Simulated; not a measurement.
# Which band structure is which?

Al₂Se₃ and Ga₂Se₃ in single layers of one structure, both from a PBE calculation with spin–orbit coupling by the program. They differ in one element alone, Al and Ga, which stand in one column of the periodic table. Each panel has its zero at its own valence-band top.

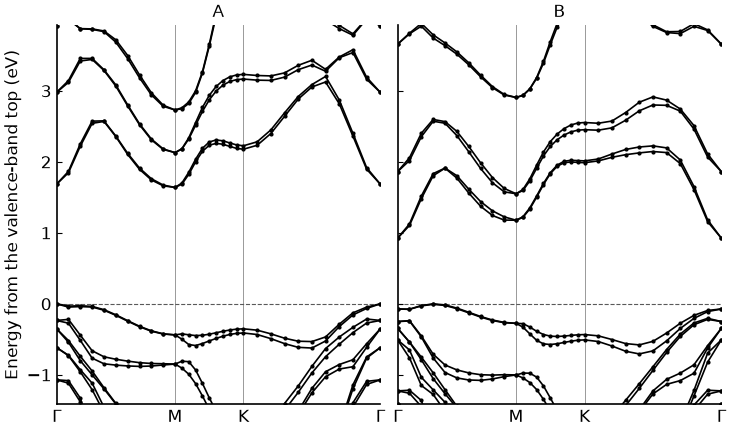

**Which panel shows which compound? The gap falls down the column in these runs.**

A is Al₂Se₃ and B is Ga₂Se₃.

| compound | a (Å) | gap on the path (eV) | kind | valence top | conduction bottom |
| --- | --- | --- | --- | --- | --- |
| Al₂Se₃ | 3.79 | 1.64 | indirect | Γ | M |
| Ga₂Se₃ | 3.84 | 0.92 | indirect | between Γ and M (about 30 % of the way from Γ) | Γ |

Both gaps are indirect on this path. Spin–orbit coupling is included.

Wall times of the underlying runs (SCF and bands, PBE, spin-orbit, 5 atoms, k-mesh 9×9×1, cutoff 420 eV), all on 4 threads of Arm Neoverse V1, shared host:

| formula | wall time |
| --- | --- |
| Al2Se3 | 87 s |
| Ga2Se3 | 2.1 min |
